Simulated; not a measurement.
## Electronic structure of C2H6FIn in real space

```xyz
10

In   -0.2238   -0.3837    0.0016
C     1.9026   -0.7968   -0.0035
H     2.3566   -0.4251    0.9272
H     2.3857   -0.2971   -0.8560
H     2.0480   -1.8831   -0.0769
C    -1.6303    1.2637    0.0024
H    -1.5379    1.8320   -0.9351
H    -1.4266    1.9391    0.8462
H    -2.6468    0.8561    0.0880
F    -1.2276   -2.1052    0.0060
```

Geometry: B3LYP-D4/def2-SVP; core potentials replace the inner electrons of In.

These are results of RKS PBE0-D4/def2-TZVP, not measurements.

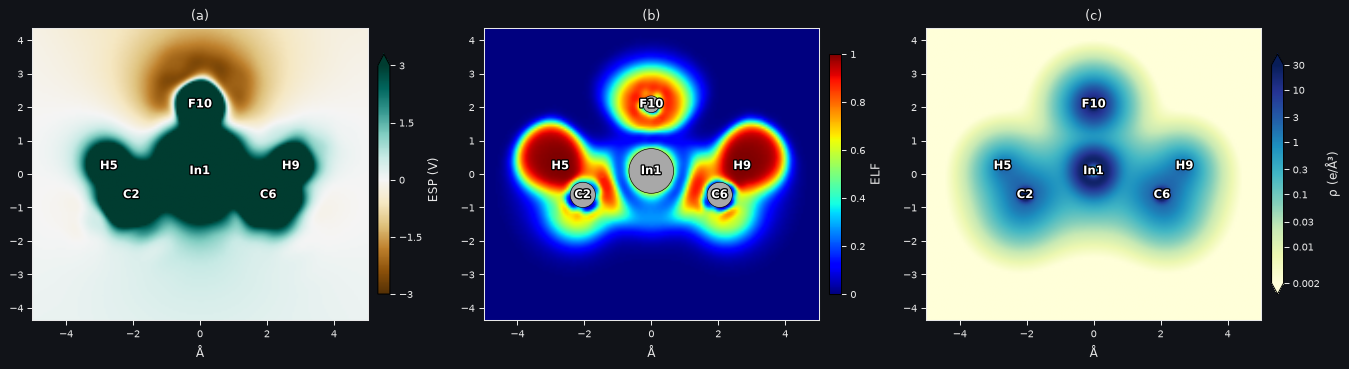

Figure 1. (a) electrostatic potential; (b) electron localisation function; (c) electron density on the plane of atoms C2, In1 and C6. Grey discs cover the atomic cores in the ELF map.

Question: What does the map show?

Answer: The section cuts through In, C, H and F sites. In–F (1.99 Å): ρ is about 0.7 e/Å³ halfway; the ELF peaks at about 0.80 in the valence shell of F, 0.5 Å from its nucleus, and drops to about 0.10 between the two atoms. C–In (2.17 Å): the density is about 0.66 e/Å³ at the midpoint; the ELF peaks at about 0.90 in the valence shell of C, 0.7 Å from its nucleus, and drops to about 0.20 between the two atoms. C–H (1.10 Å): ρ is about 2 e/Å³ halfway; the ELF climbs to about 1 towards the hydrogen, as it does in any bond to H; an ordinary covalent bond to hydrogen. The ELF also peaks beside F10, away from the bonds: lone-pair regions. In this plane, outside the dense part of the molecule, the potential is most negative (−2.6 V) near F10.

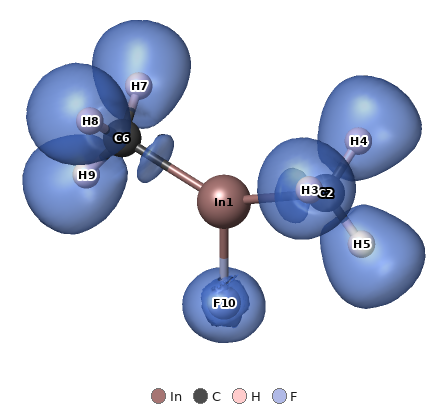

Figure 2. Isosurface of the electron localisation function at 0.8 (blue), seen at a tilt. Only the valence region is drawn (cores and ρ < 0.01 e/Å³ removed).

Question: Where are the electrons localised?

Answer: The surface consists of six regions around hydrogen nuclei, two lobes of the valence shell of C pointing towards In (polar bonds) and one region wrapped around F (its valence shell).

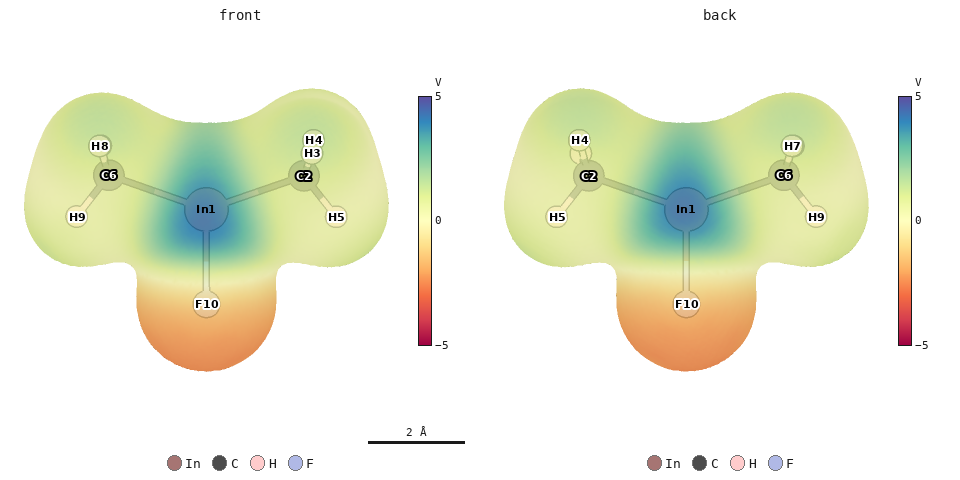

Figure 3. The electrostatic potential painted on the density surface at 0.004 e/bohr³, seen from the front and from behind; the colour scale runs from red (negative) to blue (positive).

Question: Describe the electrostatic potential map.

Answer: The most negative region (about −2.4 V) lies over F10, the most positive (about +4.1 V) over In1.

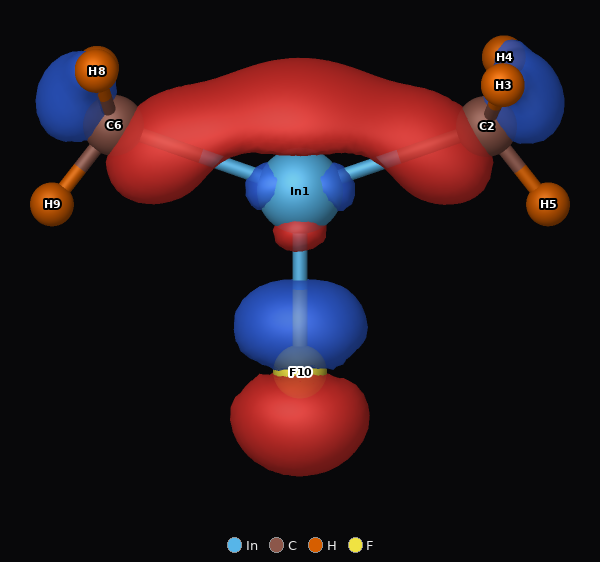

Figure 4. The HOMO−1 at ±0.15 Å⁻³ᐟ² (red and blue are the two phases), seen across its widest extent.

Question: Describe this orbital and give its energy.

Answer: It lies mainly on F10 (about 45 %), In1 (about 25 %), C6 (about 10 %) and C2 (about 10 %). Its energy is −8.92 eV.

Timing: the PBE0-D4/def2-TZVP single point behind this (10 atoms in its input) took 3.2 s of wall time on 4 threads of Intel Xeon at 2.5 GHz. Launch command: `dft run in.yaml --threads 4 --pin off --events-out ev --progress --plain --max-ram 3916MiB`. The host was shared with other jobs. The program was a development build.
